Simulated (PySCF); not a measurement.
**C₆H₇O₂ (charge −1): NMR shielding calculation**

- system: C₆H₇O₂, charge −1
- method: GIAO wB97X-D/6-31G NMR shielding, non-relativistic, IEF-PCM chloroform (PySCF 2.14.0)

The geometry comes from this level: GFN2-xTB. It belongs to a series of runs on one base structure; here: solvent chloroform; wB97X-D/6-31G. Figures and captions count atoms from 1; the log counts them from 0 in places.

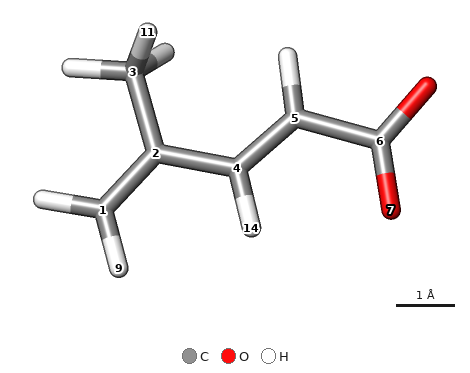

**Figure 1.** The input geometry (stick view, seen at a tilt; atoms are numbered from 1 in the order of the input).

### Key numbers

```json
{"quantity": "outcome", "value": "converged"}
{"quantity": "total energy", "value": "−383.149568 hartree"}
{"quantity": "HOMO", "value": "−6.85 eV"}
{"quantity": "LUMO", "value": "1.99 eV"}
{"quantity": "isotropic shielding, C", "value": "38.5 to 180.1 ppm"}
{"quantity": "isotropic shielding, O", "value": "14.2 to 52.5 ppm"}
{"quantity": "isotropic shielding, H", "value": "25.8 to 31.4 ppm"}
{"quantity": "hardware", "value": "1 CPU thread, shared host"}
{"quantity": "wall time", "value": "9 s"}
{"quantity": "peak memory", "value": "0.66 GiB"}
```

Settings chosen away from the usual ones: solvent chloroform; wB97X-D/6-31G.

### Input
```
{"job": {"kind": "nmr", "xc": "wB97X-D", "basis": "6-31G", "solvent": "chloroform", "pop": false}, "charge": -1, "multiplicity": 1}
C     -1.989939    -0.479538    -0.864615
C     -1.020302    -0.062003    -0.047611
C     -1.350765     0.658181     1.229637
C      0.379413    -0.288413    -0.362808
C      1.438832     0.073092     0.360541
C      2.893113    -0.229041    -0.079222
O      3.030484    -0.832115    -1.154501
O      3.763977     0.174503     0.711011
H     -1.768877    -0.997175    -1.783207
H     -3.035897    -0.320556    -0.647993
H     -0.954507     0.108344     2.082411
H     -2.428224     0.766549     1.350654
H     -0.894964     1.647484     1.229075
H      0.579213    -0.811182    -1.291716
H      1.354030     0.599859     1.303983
```

The first line tells a small driver script what to run in PySCF; the rest is the geometry in Å.

Launched with:
```bash
OMP_NUM_THREADS=1 python <driver script> task.json out
```

### Output
```
coarse grid: 13032 points
cycle   1  E = -382.9559906948  dE =  1.435e+00  |g| = 1.127e+00  |ddm| = 3.852e+00
cycle   2  E = -382.8977264511  dE =  5.826e-02  |g| = 1.328e+00  |ddm| = 2.701e+00
cycle   3  E = -383.2172576884  dE = -3.195e-01  |g| = 6.495e-02  |ddm| = 1.472e+00
cycle   4  E = -383.2183751242  dE = -1.117e-03  |g| = 3.280e-02  |ddm| = 1.050e-01
cycle   5  E = -383.2187021930  dE = -3.271e-04  |g| = 1.114e-02  |ddm| = 4.740e-02
cycle   6  E = -383.2187389775  dE = -3.678e-05  |g| = 2.130e-03  |ddm| = 1.536e-02
cycle   7  E = -383.2187431932  dE = -4.216e-06  |g| = 9.272e-04  |ddm| = 7.726e-03
final grid: 127272 points
cycle   8  E = -383.1495607345  dE = -1.017e-04  |g| = 4.626e-03  |ddm| = 4.275e-02
cycle   9  E = -383.1495653691  dE = -4.635e-06  |g| = 3.139e-03  |ddm| = 8.864e-03
cycle  10  E = -383.1495677558  dE = -2.387e-06  |g| = 6.990e-04  |ddm| = 3.414e-03
cycle  11  E = -383.1495678390  dE = -8.323e-08  |g| = 4.882e-04  |ddm| = 1.201e-03
cycle  12  E = -383.1495678875  dE = -4.847e-08  |g| = 9.458e-05  |ddm| = 5.515e-04
cycle  13  E = -383.1495678895  dE = -2.021e-09  |g| = 2.362e-05  |ddm| = 1.196e-04
cycle  14  E = -383.1495678897  dE = -2.627e-10  |g| = 1.086e-05  |ddm| = 7.013e-05
```

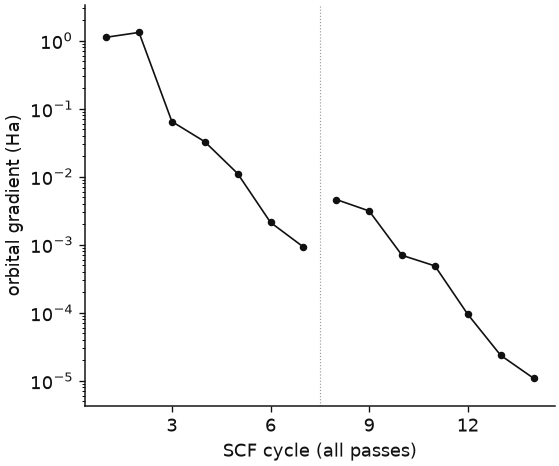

**Figure 2.** Convergence of the self-consistent field: orbital gradient against the SCF cycle. The dotted line marks the change from a coarse to the final integration grid. The first 7 cycles use a coarse grid, the final grid takes over at cycle 8, and the field converges after 14 cycles in all.

```
converged SCF energy = -383.1495678897

GIAO shielding tensors (ppm)
atom      isotropic    diamagn.    paramagn.     s11        s22        s33       span
  0 C       87.703     260.392    -172.689      0.119    104.878    158.112    157.993
  1 C       60.915     250.906    -189.991    -47.678     50.998    179.425    227.103
  2 C      180.149     250.560     -70.411    167.185    174.282    198.981     31.796
  3 C       71.512     257.645    -186.134    -25.569     78.379    161.726    187.295
  4 C       63.616     258.256    -194.640    -21.504     70.915    141.438    162.942
  5 C       38.509     246.764    -208.255    -43.846     61.279     98.094    141.941
  6 O       52.500     405.305    -352.805   -150.625     -6.626    314.751    465.376
  7 O       14.173     399.146    -384.973   -182.308    -49.871    274.698    457.006
  8 H       27.817      32.985      -5.168     25.668     26.163     31.620      5.952
  9 H       27.814      31.922      -4.108     25.526     26.448     31.468      5.942
 10 H       30.987      31.336      -0.349     26.935     29.997     36.029      9.094
 11 H       31.373      31.402      -0.029     27.151     30.631     36.337      9.186
 12 H       30.988      31.414      -0.427     26.931     30.007     36.025      9.094
 13 H       25.846      33.164      -7.318     23.525     24.378     29.635      6.110
 14 H       27.066      34.652      -7.586     23.913     25.631     31.653      7.739
```

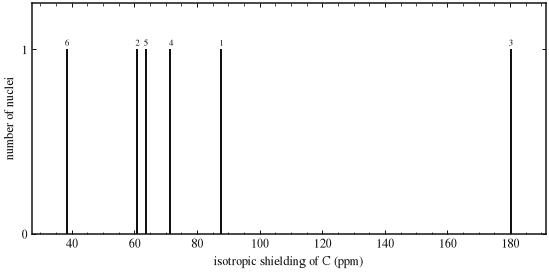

**Figure 3.** Isotropic shieldings of the carbon nuclei in this fixed geometry, labelled by atom number; shielding grows to the right, so chemical shift grows to the left. The least shielded is C6 (38.5 ppm), the most shielded C3 (180.1 ppm).

Hardware used: one thread of Arm Neoverse V2. The machine was shared with other jobs.
